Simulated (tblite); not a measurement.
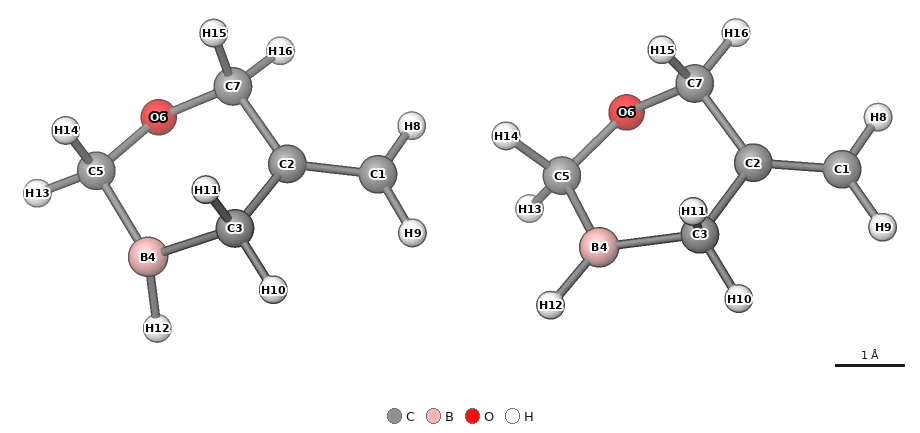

Two geometries of C₅H₉BO, drawn at one scale. One is the start of a relaxation, the other its converged end. Style: ball-and-stick. Shown at a tilt.

Level of theory: tblite 0.8.0, GFN2-xTB geometry optimisation, gas phase. 

> Which geometry has the lower energy?

The right one is the relaxed one. After 82 geometry steps the energy has fallen by 14.7 kcal/mol. The largest move after the best rigid fit is that of H12, 1.58 Å. By element the largest moves are H 1.58 Å, B 0.30 Å, C 0.22 Å, O 0.15 Å. Some distances before and after: C5–O6 1.371 → 1.425 Å, C3–B4 1.622 → 1.573 Å, O6–C7 1.375 → 1.412 Å, C7–H15 1.134 → 1.104 Å. Among the angles between lasting bonds that change: C2–C3–B4 102.1° → 112.7°, H10–C3–H11 113.8° → 105.0°, B4–C5–O6 108.9° → 117.2°. Groups turn about C5–O6 by about 20°.

Timing: the GFN2-xTB geometry optimisation behind this (16 atoms in its input) took 0.73 s of wall time on one thread of Arm Neoverse N1, with a peak memory of 0.18 GiB. The host was shared, so the time is rough.
